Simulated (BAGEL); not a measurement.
# PBE0/def2-TZVPP (density fitting with qzvpp-jkfit) run of CH4Be (BeMeH)

What is the energy change on altering one bond length of CH4Be (BeMeH) at PBE0/def2-TZVPP (density fitting with qzvpp-jkfit)? 

Program for the calculation: BAGEL 1.2.2.

7 further runs of the same task are left out: 7 set aside as unsound or not needed. Runs told in other sessions of the task aren't counted.

## Step 1: The system as given

CH4Be: 6 atoms, total charge 0, spin state singlet. As SMILES, `[H][Be][CH3]`. Geometry: a GFN2-xTB relaxation, a rough one for these elements and not checked as a minimum.

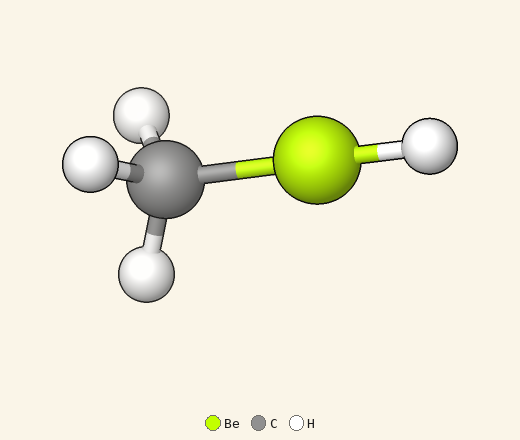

Viewed from a chosen angle; beryllium green, carbon grey, hydrogen white.

## Step 2: The energy at PBE0/def2-TZVPP (density fitting with qzvpp-jkfit)

The input, job.json:

```json
{ "bagel": [

{
  "title": "molecule",
  "basis": "tzvpp",
  "df_basis": "qzvpp-jkfit",
  "angstrom": "true",
  "geometry": [
    { "atom": "Be", "xyz": [   -0.008130,    0.005930,   -1.161750 ] },
    { "atom": "C", "xyz": [    0.001650,    0.000210,    0.563950 ] },
    { "atom": "H", "xyz": [   -0.430450,    0.891450,    1.022720 ] },
    { "atom": "H", "xyz": [    0.998090,   -0.072360,    1.005040 ] },
    { "atom": "H", "xyz": [   -0.550560,   -0.828180,    1.012550 ] },
    { "atom": "H", "xyz": [   -0.010600,    0.002940,   -2.442520 ] }
  ]
},
{
  "title": "ks",
  "xc_func": "pbe0"
},
{
  "title": "print",
  "file": "orbitals.molden",
  "orbitals": "true"
}

]}
```

Command:

```bash
$ BAGEL_NUM_THREADS=1 BAGEL job.json > job.out
```

Standard output:

```text
* using 1 threads per process

  ===============================================================
  ===============================================================

  *** Geometry ***

  { "atom" : "Be", "xyz" : [     -0.015363,      0.011206,     -2.195389 ] },
  { "atom" : "C", "xyz" : [      0.003118,      0.000397,      1.065711 ] },
  { "atom" : "H", "xyz" : [     -0.813433,      1.684596,      1.932661 ] },
  { "atom" : "H", "xyz" : [      1.886117,     -0.136741,      1.899250 ] },
  { "atom" : "H", "xyz" : [     -1.040408,     -1.565033,      1.913442 ] },
  { "atom" : "H", "xyz" : [     -0.020031,      0.005556,     -4.615694 ] },

  Number of auxiliary basis functions:      198

  Since a DF basis is specified, we compute 2- and 3-index integrals:
    o Being stored without compression. Storage requirement is 0.018 GB

  Number of basis functions:      106
  Number of electrons      :       14

    * METHOD: MOLECULE                             0.07

  *** Kohn-Sham DFT ***

    * Removing 9106 points whose weight is below 1.00e-10
    * Grid points: 80330

  === Nuclear Repulsion ===
    22.8089450682

       - DIIS with orbital gradients will be used.

  === KS iteration (pbe0 / tzvpp) ===
      0        -39.71075392          0.13663583           0.21
      1        -40.69667172          0.08389412           0.21
      2        -45.69185151          0.12997196           0.21
      3        -50.91466660          0.08383707           0.21
      4        -52.00920116          0.06829143           0.21
      5        -54.71138504          0.04090128           0.21
      6        -54.89471115          0.02958399           0.21
      7        -55.15173205          0.00712843           0.21
      8        -55.17043236          0.00154491           0.21
      9        -55.17142056          0.00018735           0.21
     10        -55.17143326          0.00003996           0.21
     11        -55.17143361          0.00001010           0.21
     12        -55.17143363          0.00000275           0.21
     13        -55.17143363          0.00000043           0.21
     14        -55.17143363          0.00000014           0.21
     15        -55.17143363          0.00000001           0.21
    * SCF iteration converged.

    * Permanent dipole moment:
           (    0.001273,    -0.003140,    -0.182114) a.u.

    * METHOD: KS                                   3.79

    * METHOD: PRINT                                0.03

  ===============================================================
```

Wall time 4.2 s (1 thread of Arm Neoverse V1, shared host); peak memory 0.38 GiB.

## Step 3: The distorted shape at the same level

The input, input.json:

```json
{ "bagel": [

{
  "title": "molecule",
  "basis": "tzvpp",
  "df_basis": "qzvpp-jkfit",
  "angstrom": true,
  "geometry": [
    { "atom": "Be", "xyz": [   -0.506372,    0.042217,   -1.382305 ] },
    { "atom": "C", "xyz": [   -0.496592,    0.036497,    0.343395 ] },
    { "atom": "H", "xyz": [   -0.928692,    0.927737,    0.802165 ] },
    { "atom": "H", "xyz": [    0.998090,   -0.072360,    1.005040 ] },
    { "atom": "H", "xyz": [   -1.048802,   -0.791893,    0.791995 ] },
    { "atom": "H", "xyz": [   -0.508842,    0.039227,   -2.663075 ] }
  ]
},
{
  "title": "ks",
  "xc_func": "pbe0"
},
{
  "title": "print",
  "file": "orbitals.molden",
  "orbitals": true
}

]}
```

Command:

```bash
$ BAGEL_NUM_THREADS=1 BAGEL input.json > input.out
```

Standard output:

```text
* using 1 threads per process

  ===============================================================
  ===============================================================

  *** Geometry ***

  { "atom" : "Be", "xyz" : [     -0.956904,      0.079779,     -2.612178 ] },
  { "atom" : "C", "xyz" : [     -0.938423,      0.068969,      0.648923 ] },
  { "atom" : "H", "xyz" : [     -1.754974,      1.753169,      1.515872 ] },
  { "atom" : "H", "xyz" : [      1.886117,     -0.136741,      1.899250 ] },
  { "atom" : "H", "xyz" : [     -1.981949,     -1.496461,      1.496654 ] },
  { "atom" : "H", "xyz" : [     -0.961572,      0.074128,     -5.032482 ] },

  Number of auxiliary basis functions:      198

  Since a DF basis is specified, we compute 2- and 3-index integrals:
    o Being stored without compression. Storage requirement is 0.018 GB

  Number of basis functions:      106
  Number of electrons      :       14

    * METHOD: MOLECULE                             0.07

  *** Kohn-Sham DFT ***

    * Removing 8475 points whose weight is below 1.00e-10
    * Grid points: 80961

  === Nuclear Repulsion ===
    21.5611903460

       - DIIS with orbital gradients will be used.

  === KS iteration (pbe0 / tzvpp) ===
      0        -39.39533043          0.12573964           0.21
      1        -43.71900010          0.07696275           0.21
      2        -45.16122170          0.11967311           0.21
      3        -51.83688899          0.06913245           0.21
      4        -53.99074447          0.05320694           0.21
      5        -53.21346871          0.06002562           0.21
      6        -54.45572051          0.04280744           0.21
      7        -55.01042413          0.01580323           0.21
      8        -55.09569921          0.00293401           0.21
      9        -55.09868331          0.00064356           0.21
     10        -55.09878874          0.00009460           0.21
     11        -55.09879109          0.00003301           0.21
     12        -55.09879143          0.00000171           0.21
     13        -55.09879143          0.00000034           0.21
     14        -55.09879143          0.00000007           0.21
     15        -55.09879143          0.00000001           0.21
    * SCF iteration converged.

    * Permanent dipole moment:
           (    0.202832,    -0.017714,    -0.109445) a.u.

    * METHOD: KS                                   3.84

    * METHOD: PRINT                                0.03

  ===============================================================
```

It took 4.2 s on 1 thread of Arm Neoverse V1, shared host; peak memory 0.38 GiB.

## Step 4: Results

Level: PBE0/def2-TZVPP (density fitting with qzvpp-jkfit).

| quantity | value |
| --- | --- |
| first shape: total energy | -55.17143 Eh |
| first shape: dipole moment | 0.46 D |
| first shape: HOMO energy | -8.46 eV |
| first shape: LUMO energy | -0.20 eV |
| first shape: HOMO–LUMO gap | 8.26 eV |
| distorted shape: total energy | -55.09879 Eh |
| distorted shape: dipole moment | 0.59 D |
| distorted shape: HOMO energy | -8.39 eV |
| distorted shape: LUMO energy | -0.98 eV |
| distorted shape: HOMO–LUMO gap | 7.41 eV |
| energy change with the C2–H4 bond stretched from 1.092 to 1.638 Å | 1.977 eV |

With the C2–H4 bond stretched from 1.092 to 1.638 Å the energy rises by 1.98 eV (46 kcal/mol). The first shape isn't relaxed at this level, so the change isn't measured from a minimum.
